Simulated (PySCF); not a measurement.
## C5H4Cl2O2: excited-state calculation

The run: excited-state calculation of C5H4Cl2O2 (itaconyl chloride), SMILES C=C(CC(=O)Cl)C(=O)Cl. Method and program: TDDFT wB97X-D/cc-pVDZ, vertical, gas phase, core orbitals frozen in the response (PySCF 2.14.0).

Some settings of this run were made unusual or wrong on purpose. The geometry comes from this level: GFN2-xTB.

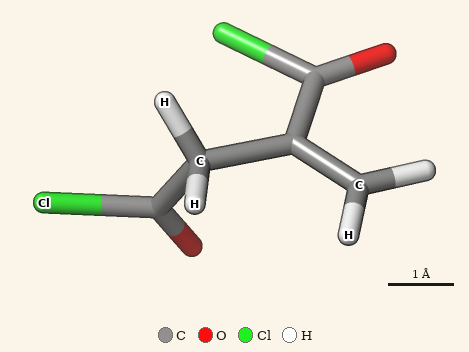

*The input geometry (stick view, seen at a tilt).*

Bond lengths as drawn: C–C 1.33 to 1.50 Å, C–Cl 1.77 Å, C–H 1.08 to 1.09 Å and C–O 1.18 to 1.19 Å.

The input:
```
{"job": {"kind": "uv", "xc": "wB97X-D", "basis": "cc-pVDZ", "nstates": 25, "ntriplets": 2, "tda": false, "scf": {"conv": 0.001, "max_cycle": 100}}, "charge": 0, "multiplicity": 1}
C     -1.592086    -0.906425    -0.424046
C     -0.643992     0.012673    -0.246406
C      0.805951    -0.222823    -0.558304
C      1.608932    -0.351496     0.707889
O      1.218746    -0.595694     1.797143
Cl     3.336478    -0.153040     0.402056
C     -1.047610     1.309423     0.330037
O     -2.151274     1.665676     0.585105
Cl     0.313034     2.394120     0.656886
H     -1.373633    -1.883821    -0.818834
H     -2.616884    -0.692790    -0.170675
H      1.215642     0.583354    -1.167887
H      0.922307    -1.158670    -1.110691
```

The first line tells a small driver script what to run in PySCF; the rest is the geometry in Å.

Hardware: 1 CPU thread, shared host.

Launch command:
```bash
OMP_NUM_THREADS=1 python <driver script> task.json out
```

Log:
```
final grid: 123440 points
cycle   1  E = -1263.3439072610  dE =  1.928e+00  |g| = 1.245e+00  |ddm| = 6.829e+00
cycle   2  E = -1262.8102884800  dE =  5.336e-01  |g| = 2.174e+00  |ddm| = 4.158e+00
cycle   3  E = -1263.6772941964  dE = -8.670e-01  |g| = 1.222e-01  |ddm| = 2.559e+00
cycle   4  E = -1263.6805012964  dE = -3.207e-03  |g| = 6.721e-02  |ddm| = 3.384e-01
cycle   5  E = -1263.6815428373  dE = -1.042e-03  |g| = 1.570e-02  |ddm| = 1.189e-01
cycle   6  E = -1263.6816010468  dE = -5.821e-05  |g| = 8.937e-03  |ddm| = 3.385e-02
converged SCF energy = -1263.6816010468

Static polarisability (au): isotropic 74.185, principal 47.714 71.022 103.818

Singlet excitations
state   eV       nm        f      main configurations
  1   4.4943    275.9   0.00013   H-1->L 0.81, H->L 0.08
  2   5.2452    236.4   0.00054   H->L+1 0.64, H-2->L+1 0.16, H-1->L+1 0.10
  3   6.0499    204.9   0.15084   H->L 0.80, H-2->L 0.09
  4   6.1621    201.2   0.01344   H-3->L 0.36, H-6->L 0.36, H-5->L 0.14
  5   6.3260    196.0   0.07522   H-2->L 0.69, H-6->L 0.08
  6   6.5258    190.0   0.06588   H-5->L 0.37, H-4->L 0.35, H-6->L 0.15
  7   6.7640    183.3   0.00460   H-3->L+1 0.47, H-2->L+1 0.29
  8   7.2145    171.9   0.00073   H-3->L 0.34, H-7->L 0.16, H-6->L 0.15
  9   7.2681    170.6   0.01072   H-4->L+1 0.50, H-5->L+1 0.16
 10   7.4291    166.9   0.00282   H-2->L+1 0.35, H-3->L+1 0.31, H->L+1 0.21
 11   7.5879    163.4   0.00221   H-4->L 0.47, H-5->L 0.20, H-1->L+1 0.11
 12   7.6141    162.8   0.00876   H-1->L+1 0.69
 13   7.9893    155.2   0.00105   H-8->L 0.25, H-1->L+2 0.16, H-7->L 0.12
 14   8.1185    152.7   0.02437   H-5->L+1 0.56, H-4->L+1 0.13, H-1->L+2 0.09
 15   8.1494    152.1   0.02007   H-7->L 0.23, H-1->L+2 0.22, H-5->L+1 0.13
 16   8.1798    151.6   0.00345   H-6->L+1 0.66, H-3->L+1 0.14
 17   8.4159    147.3   0.01531   H-1->L+3 0.36, H-6->L+3 0.10, H-1->L+2 0.10
 18   8.5664    144.7   0.01711   H-2->L+2 0.24, H-3->L+2 0.18
 19   8.6017    144.1   0.00358   H-5->L+3 0.28, H-2->L+3 0.19, H-4->L+3 0.15
 20   8.6593    143.2   0.00942   H-7->L 0.22, H-9->L 0.19, H-8->L 0.14
 21   8.6835    142.8   0.06202   H-4->L+2 0.27, H-9->L 0.16, H->L+2 0.10
 22   8.7561    141.6   0.15012   H->L+2 0.30, H-4->L+2 0.12, H-8->L 0.09
 23   8.7967    140.9   0.04438   H-9->L 0.32, H-8->L 0.18
 24   8.8218    140.5   0.10392   H->L+3 0.21, H-2->L+3 0.19, H-6->L+3 0.17
 25   9.0581    136.9   0.21878   H-6->L+3 0.20, H-3->L+3 0.12, H-1->L+3 0.10

Triplet excitations (Tamm-Dancoff, eV): 3.7130 4.0774
```

What the run reported:

| quantity | value |
| --- | --- |
| outcome | converged |
| total energy | −1263.681601 hartree |
| HOMO | −10.42 eV |
| LUMO | −0.55 eV |
| dipole moment | 4.01 D |
| mean polarisability | 74.18 a.u. |
| lowest singlet excitation | 4.49 eV |
| wall time | 44 s |
| peak memory | 0.8 GiB |

Some settings of this run were drawn to be unusual or wrong. It converged; results that depend on the unusual settings are not reference values.

Hardware: one thread of Arm Neoverse V2. The machine was shared with other jobs.
